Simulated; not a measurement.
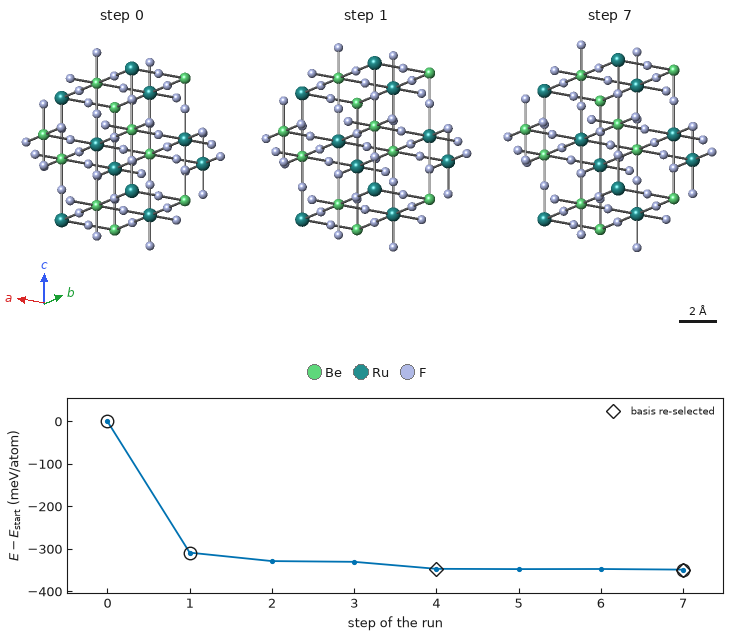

Frames of a relaxation of crystalline BeRuF6 (a generated structure, set up in Fm-3m) (coarse preliminary run), marked on the history of the run. A ball-and-stick model of the atoms within 5.8 Å of the atom that moves most (axes of the conventional cell (4 times the calculation's cell)), seen from a free direction. Lengths and directions refer to the drawn axes.

Computed with DFT PBE, scalar-relativistic, plane waves, PAW.

The input:
```yaml
crystal:
  lattice:
    - [0.0, 3.519, 3.519]
    - [3.519, 0.0, 3.519]
    - [3.519, 3.519, 0.0]
  atoms:
    - { symbol: Be, position: [0.5, 0.5, 0.5] }
    - { symbol: Ru, position: [0.0, 0.0, 0.0], spin: 1.0 }
    - { symbol: F, position: [0.75, 0.25, 0.25] }
    - { symbol: F, position: [0.25, 0.75, 0.75] }
    - { symbol: F, position: [0.25, 0.75, 0.25] }
    - { symbol: F, position: [0.75, 0.25, 0.75] }
    - { symbol: F, position: [0.25, 0.25, 0.75] }
    - { symbol: F, position: [0.75, 0.75, 0.25] }
basis:
  ecutwfc: 420
kpoints:
  mp_grid: { grid: [4, 4, 4] }
hamiltonian:
  xc: pbe
scf:
  occupations: { method: gaussian, width: 0.1 }
  lower_state_search: "off"
output:
  forces: true
  stress: true
  eigenvalues: true
  populations: true
magnetization:
  spin_polarized: true
relax:
  adjacent_minimum: "off"
  f_tol: 0.04
  max_steps: 70
  cell: { stress_tol: 0.4 }
```

Run as
```bash
dft run input.yaml --threads 1 --pin off --max-ram 2048MiB --backend cpu --events-out ev --progress --plain --runs-dir out
```

> Describe the path.

The largest moves relative to the cell, 0.086 Å, are those of F3, F4, F5, F6, F7 and F8. F4 goes along −a. Ru and Be stay in place. Cell: a = b = c 7.038 → 7.388 Å (+5.0 %). Volume +15.7 %. Some distances before and after: Ru2–F3 1.759 → 1.933 Å. The space group stays Fm-3m (No. 225). Over 5 accepted moves (7 points after the start) the energy falls by 349 meV per atom. Largest force component: 6.3 eV/Å at the start, 0.0015 eV/Å at the end. Pressure: 41.04 GPa at the start and 0.09 GPa at the end. The SCF was repeated twice at an unchanged geometry on a basis and grid sized afresh for the cell, which shifted the energy by 16.5 meV per atom at most. The run took 27 s on 1 thread of Arm Neoverse V2, with other jobs on the host, peak memory 0.38 GiB. Energy changes below include the shifts from bases selected anew. From step 0 to 1: F atoms move most (0.06 Å), volume +10.0 %, energy −309 meV per atom. From step 1 to 7: F atoms move most (0.02 Å), volume +5.2 %, energy −40.0 meV per atom.
